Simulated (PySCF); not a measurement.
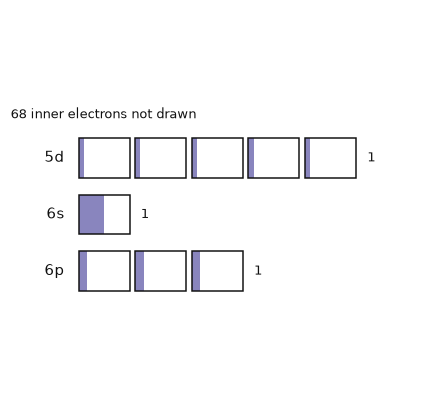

Figure 1. The outer shells of the nominal configuration: a box for each of the 2l + 1 orbitals, shaded by the share of the shell that is filled, with the electron count at the right.

Hf⁺: atomic calculation

System: Hf⁺, configuration 1s2 2s2 2p6 3s2 3p6 3d10 4s2 4p6 4d10 4f14 5s2 5p6 5d1 6s1 6p1, multiplicity 4.
Method: unrestricted HF, aug-cc-pVDZ-PP with ECP60, scalar-relativistic core potential (PySCF).

**Key numbers**

- outcome: converged
- total energy (valence electrons, under a core potential): −47.623305 hartree
- ⟨S²⟩: 3.751
- ⟨L²⟩: 8.38
- SCF iterations: 9
- hardware: 1 CPU thread, shared host
- CPU time: 2.5 s (integrals apart)

**Remarks**

This is not the ground configuration of the species. ⟨L²⟩ departs from that of the intended term, so the determinant mixes terms. Limits: unstable response matrix: no polarizability.

**Input file**
```python
from pyscf import gto, scf, dft, mp, cc
mol = gto.M(atom="Hf 0 0 0", charge=1, spin=3, symmetry="D2h",
            basis="aug-cc-pVDZ-PP",
            ecp="aug-cc-pVDZ-PP")
mf = scf.UHF(mol)
mf.irrep_nelec = {'Ag': (2, 1), 'B1g': (1, 0), 'B1u': (2, 1), 'B2u': (1, 1), 'B3u': (1, 1)}
mf.kernel()
```

The script is an equivalent of what the driver set up; the driver started from orbitals of its own, so the log can be shorter than this script's would be, and it computed the properties (radii, ⟨L²⟩, response) afterwards. It held the occupations shell by shell, which the script's counts by irreducible representation don't always enforce.

**Output (extracts)**
```
damping factor = 0
level_shift factor = 0
DIIS = <class 'pyscf.scf.diis.CDIIS'>
diis_start_cycle = 1
diis_space = 10
diis_damp = 0
SCF conv_tol = 1e-09
SCF conv_tol_grad = None
number electrons alpha = 7  beta = 4
cycle= 1 E= -47.620994781494  delta_E= -0.00383  |g|= 0.0163  |ddm|= 0.0723
cycle= 2 E= -47.6217690911815  delta_E= -0.000774  |g|= 0.0097  |ddm|= 0.039
cycle= 3 E= -47.6223372852161  delta_E= -0.000568  |g|= 0.00759  |ddm|= 0.0446
cycle= 4 E= -47.6231766918598  delta_E= -0.000839  |g|= 0.00318  |ddm|= 0.125
cycle= 5 E= -47.623301062958  delta_E= -0.000124  |g|= 0.000582  |ddm|= 0.0638
cycle= 6 E= -47.6233045124585  delta_E= -3.45e-06  |g|= 0.000134  |ddm|= 0.00971
cycle= 7 E= -47.6233045922923  delta_E= -7.98e-08  |g|= 2.51e-05  |ddm|= 0.0013
cycle= 8 E= -47.6233045937662  delta_E= -1.47e-09  |g|= 7.46e-06  |ddm|= 0.000185
cycle= 9 E= -47.623304593848  delta_E= -8.18e-11  |g|= 1.52e-06  |ddm|= 9.32e-05
converged SCF energy = -47.623304593848  <S^2> = 3.751435  2S+1 = 4.0007174
```

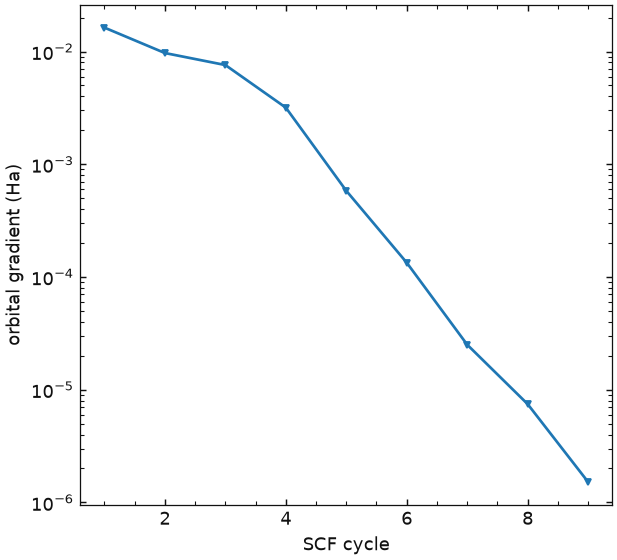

Figure 2. Convergence: orbital gradient against the SCF cycle. The residual falls at every step. It goes from 0.016 to 1.5×10⁻⁶ in 9 steps.

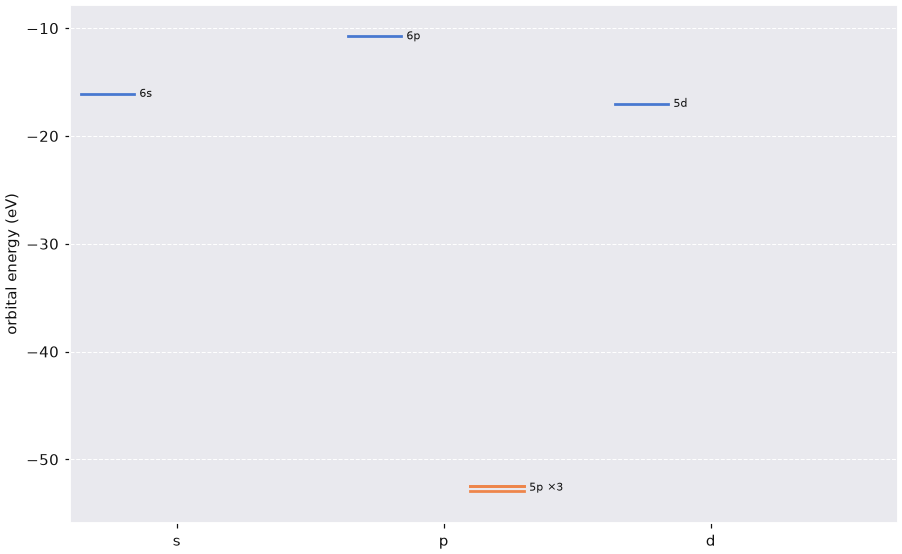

Figure 3. Orbital energies of the mean field, from the top down to −53.0 eV, by angular momentum, α spin at the left of each column and β at the right; ×n counts the orbitals under one label. The highest filled orbital is 6p α at −10.8 eV, the lowest empty one s β at −6.69 eV.

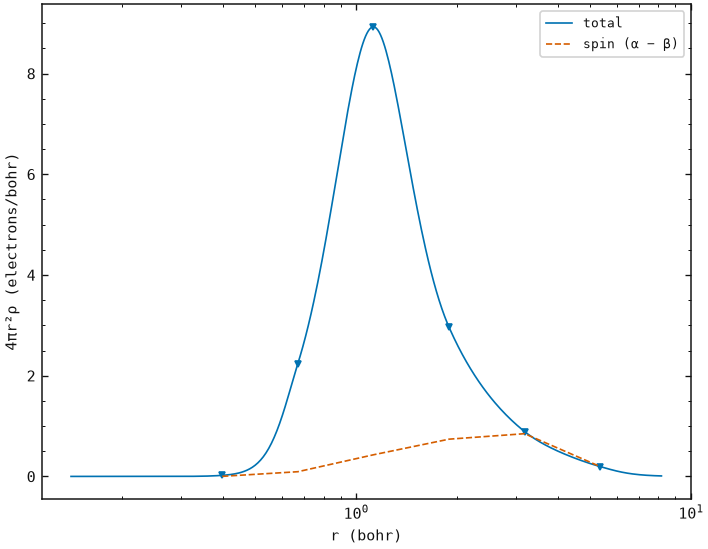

Figure 4. Spherically averaged radial density 4πr²ρ of the mean field (valence electrons alone, under a core potential) and its spin part; markers are the stored points, which are sparse, and the line is a monotone interpolation between them. The largest stored value is 8.93 electrons/bohr at r = 1.1 bohr. Root-mean-square radii of the shells: 5s 1.23, 5p 1.44, 5d 2.28, 6s 3.43, 6p 4.20 bohr.
